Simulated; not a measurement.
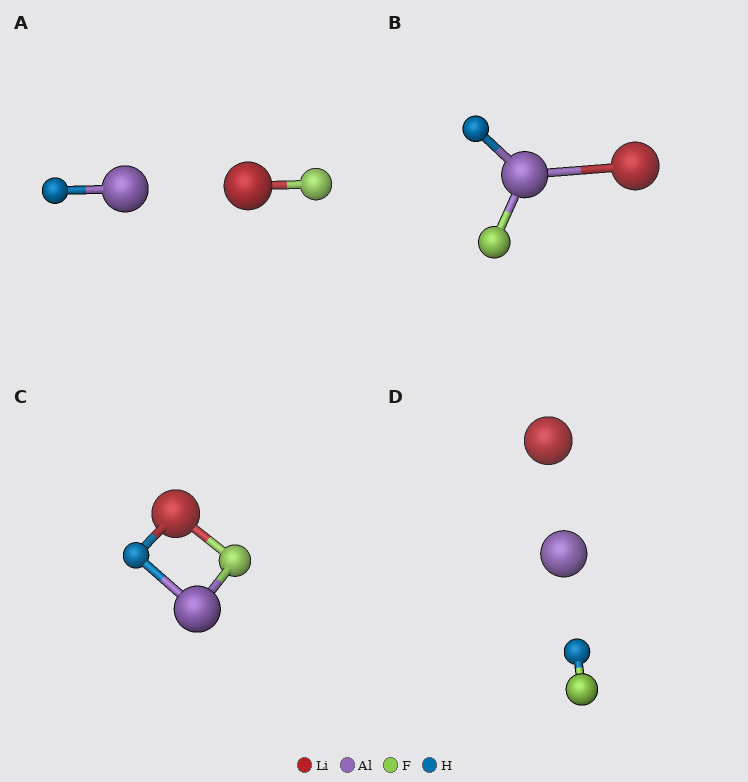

4 stationary structures of one formula. Geometries: PBE0-D4/def2-TZVP. Electronic energies: RHF-CCSD(T) (frozen core)/def2-TZVPP, without zero-point energy. No frequency run is at hand to confirm each as a minimum.

Question: Rank them by energy, lowest first.

Answer: C is lowest (Cs); B lies 57.4 kJ/mol above it (Cs), A lies 158.1 kJ/mol above it (C∞v), D lies 350.1 kJ/mol above it (C∞v).

Timing: 4 timed runs behind this (CCSD(T)/def2-TZVPP; inputs of 4 atoms) took 2.8 to 3.7 s of wall time each, on 2 threads of Arm Neoverse V1. The hosts were shared, so the times are rough. The program was a development build.
